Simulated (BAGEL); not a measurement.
**PBE0/6-31G(d) (density fitting with qzvpp-jkfit, spherical functions) run of C2H2F2Si (SMILES C#C[SiH](F)F)**

What is the energy change on altering one bond length of C2H2F2Si at PBE0/6-31G* (density fitting with qzvpp-jkfit, spherical functions)? 

Program for the calculation: BAGEL 1.2.2.

20 further runs of the same task are left out: 20 set aside as unsound or not needed.

### 1 The system as given

C2H2F2Si has 7 atoms, charge 0, and is taken as a singlet. As SMILES, `C#C[SiH](F)F`. Geometry: relaxed at PBE0-D4/def2-TZVP.

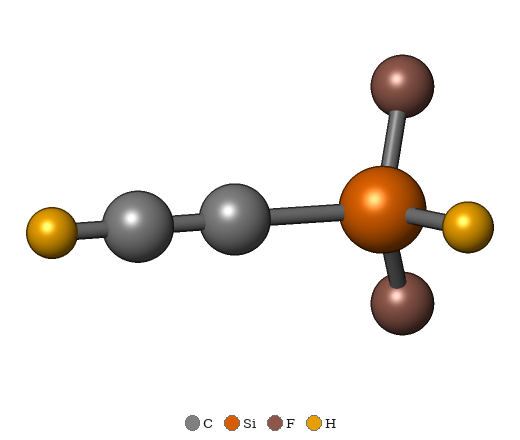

Viewed from a chosen angle; carbon grey, silicon orange, fluorine brown, hydrogen amber.

### 2 The energy at PBE0/6-31G(d) (density fitting with qzvpp-jkfit, spherical functions)

dft.json

```json
{ "bagel": [

{
  "title": "molecule",
  "basis": "6-31gs.json",
  "df_basis": "qzvpp-jkfit",
  "angstrom": true,
  "geometry": [
    { "atom": "C", "xyz": [    0.018800,    0.918500,    1.732500 ] },
    { "atom": "C", "xyz": [   -0.002200,    0.352300,    0.669000 ] },
    { "atom": "Si", "xyz": [    0.043800,   -0.502700,   -0.922800 ] },
    { "atom": "F", "xyz": [   -0.825500,   -1.820800,   -0.828400 ] },
    { "atom": "F", "xyz": [   -0.609800,    0.422400,   -2.027000 ] },
    { "atom": "H", "xyz": [    0.030200,    1.420300,    2.673700 ] },
    { "atom": "H", "xyz": [    1.406000,   -0.858000,   -1.342700 ] }
  ]
},
{ "title": "ks", "xc_func": "pbe0" },
{ "title": "print", "file": "orbitals.molden", "orbitals": true }

]}
```

The basis set 6-31G* is read from a file made from the Basis Set Exchange's data (not shown).

Command:

```sh
$ BAGEL_NUM_THREADS=1 BAGEL dft.json > dft.out
```

Standard output:

```text
* using 1 threads per process

  ===============================================================
  ===============================================================

  *** Geometry ***

  { "atom" : "C", "xyz" : [      0.035527,      1.735713,      3.273951 ] },
  { "atom" : "C", "xyz" : [     -0.004157,      0.665751,      1.264227 ] },
  { "atom" : "Si", "xyz" : [      0.082770,     -0.949965,     -1.743839 ] },
  { "atom" : "F", "xyz" : [     -1.559969,     -3.440813,     -1.565449 ] },
  { "atom" : "F", "xyz" : [     -1.152355,      0.798220,     -3.830475 ] },
  { "atom" : "H", "xyz" : [      0.057070,      2.683978,      5.052561 ] },
  { "atom" : "H", "xyz" : [      2.656955,     -1.621385,     -2.537335 ] },

  Number of auxiliary basis functions:      468

  Since a DF basis is specified, we compute 2- and 3-index integrals:
    o Being stored without compression. Storage requirement is 0.023 GB

  Number of basis functions:       78
  Number of electrons      :       46

    * METHOD: MOLECULE                             0.22

  *** Kohn-Sham DFT ***

    * Removing 11710 points whose weight is below 1.00e-10
    * Grid points: 92632

  === Nuclear Repulsion ===
   210.9345430132

       - DIIS with orbital gradients will be used.

  === KS iteration (pbe0 / 6-31gs.json) ===
      0       -520.38020527          0.13253356           0.31
      1       -315.88065529          0.21713930           0.28
      2       -432.09273264          0.15758875           0.28
      3       -539.81118248          0.18835189           0.28
      4       -564.66686244          0.05989027           0.29
      5       -565.95068602          0.02396641           0.28
      6       -565.84701367          0.02590083           0.28
      7       -566.09261891          0.01486978           0.28
      8       -566.21164460          0.00364953           0.28
      9       -566.21520094          0.00219646           0.28
     10       -566.21688983          0.00066580           0.27
     11       -566.21704769          0.00005446           0.27
     12       -566.21704887          0.00001487           0.28
     13       -566.21704895          0.00000465           0.28
     14       -566.21704896          0.00000095           0.28
     15       -566.21704896          0.00000024           0.28
     16       -566.21704896          0.00000011           0.28
     17       -566.21704896          0.00000006           0.28
     18       -566.21704896          0.00000001           0.28
     19       -566.21704896          0.00000000           0.28
    * SCF iteration converged.

    * Permanent dipole moment:
           (   -0.460044,    -0.310759,    -0.664785) a.u.

    * METHOD: KS                                   6.07

    * METHOD: PRINT                                0.02

  ===============================================================
```

Wall time 6.6 s (1 thread of Arm Neoverse V1, shared host); peak memory 0.36 GiB.

### 3 The distorted shape at the same level

job.json

```json
{ "bagel" : [

{
  "title" : "molecule",
  "basis" : "6-31gs.json",
  "df_basis" : "qzvpp-jkfit",
  "angstrom" : "true",
  "geometry" : [
    { "atom" : "C", "xyz" : [    0.005000,    1.174991,    2.210024 ] },
    { "atom" : "C", "xyz" : [   -0.016000,    0.608791,    1.146524 ] },
    { "atom" : "Si", "xyz" : [    0.043800,   -0.502700,   -0.922800 ] },
    { "atom" : "F", "xyz" : [   -0.825500,   -1.820800,   -0.828400 ] },
    { "atom" : "F", "xyz" : [   -0.609800,    0.422400,   -2.027000 ] },
    { "atom" : "H", "xyz" : [    0.016400,    1.676791,    3.151224 ] },
    { "atom" : "H", "xyz" : [    1.406000,   -0.858000,   -1.342700 ] }
  ]
},
{ "title" : "ks", "xc_func" : "pbe0" },
{ "title" : "print", "file" : "orbitals.molden", "orbitals" : "true" }

]}
```

The basis set 6-31G* is read from a file made from the Basis Set Exchange's data (not shown).

Command:

```sh
$ BAGEL_NUM_THREADS=1 BAGEL job.json > job.out
```

Standard output:

```text
* using 1 threads per process

  ===============================================================
  ===============================================================

  *** Geometry ***

  { "atom" : "C", "xyz" : [      0.009449,      2.220411,      4.176340 ] },
  { "atom" : "C", "xyz" : [     -0.030236,      1.150448,      2.166616 ] },
  { "atom" : "Si", "xyz" : [      0.082770,     -0.949965,     -1.743839 ] },
  { "atom" : "F", "xyz" : [     -1.559969,     -3.440813,     -1.565449 ] },
  { "atom" : "F", "xyz" : [     -1.152355,      0.798220,     -3.830475 ] },
  { "atom" : "H", "xyz" : [      0.030992,      3.168676,      5.954950 ] },
  { "atom" : "H", "xyz" : [      2.656955,     -1.621385,     -2.537335 ] },

  Number of auxiliary basis functions:      468

  Since a DF basis is specified, we compute 2- and 3-index integrals:
    o Being stored without compression. Storage requirement is 0.023 GB

  Number of basis functions:       78
  Number of electrons      :       46

    * METHOD: MOLECULE                             0.22

  *** Kohn-Sham DFT ***

    * Removing 11048 points whose weight is below 1.00e-10
    * Grid points: 93294

  === Nuclear Repulsion ===
   197.5998813238

       - DIIS with orbital gradients will be used.

  === KS iteration (pbe0 / 6-31gs.json) ===
      0       -516.38028655          0.11542538           0.30
      1       -302.42440934          0.18156968           0.27
      2       -429.22119942          0.14750325           0.27
      3       -556.16051353          0.10284204           0.27
      4       -564.64435569          0.05385852           0.27
      5       -565.53506838          0.03620417           0.27
      6       -565.62577807          0.03023200           0.27
      7       -565.83426403          0.02273966           0.27
      8       -566.00243594          0.01841267           0.27
      9       -566.15327542          0.00080820           0.27
     10       -566.15367006          0.00025129           0.27
     11       -566.15370380          0.00003831           0.27
     12       -566.15370449          0.00000869           0.27
     13       -566.15370449          0.00000969           0.27
     14       -566.15370453          0.00000149           0.27
     15       -566.15370453          0.00000071           0.28
     16       -566.15370453          0.00000021           0.28
     17       -566.15370453          0.00000008           0.27
     18       -566.15370453          0.00000002           0.28
     19       -566.15370453          0.00000001           0.27
    * SCF iteration converged.

    * Permanent dipole moment:
           (   -0.508786,     0.119296,     0.131292) a.u.

    * METHOD: KS                                   5.92

    * METHOD: PRINT                                0.02

  ===============================================================
```

Run time: 6.3 s. Hardware: 1 thread of Arm Neoverse V1, shared host; peak memory 0.37 GiB.

### 4 Summary of results

Level: PBE0/6-31G* (density fitting with qzvpp-jkfit, spherical functions).

```
                                                          quantity          value
                                         first shape: total energy  -566.21705 Eh
                                        first shape: dipole moment         2.20 D
                                          first shape: HOMO energy       -8.69 eV
                                          first shape: LUMO energy       -0.35 eV
                                        first shape: HOMO–LUMO gap        8.34 eV
                                     distorted shape: total energy  -566.15370 Eh
                                    distorted shape: dipole moment         1.37 D
                                      distorted shape: HOMO energy       -7.81 eV
                                      distorted shape: LUMO energy       -0.49 eV
                                    distorted shape: HOMO–LUMO gap        7.32 eV
energy change with the C2–Si3 bond stretched from 1.807 to 2.350 Å       1.724 eV
```

**Reading.** With the C2–Si3 bond stretched from 1.807 to 2.350 Å the energy rises by 1.72 eV (166 kJ/mol). The first shape isn't relaxed at this level, so the change isn't measured from a minimum.
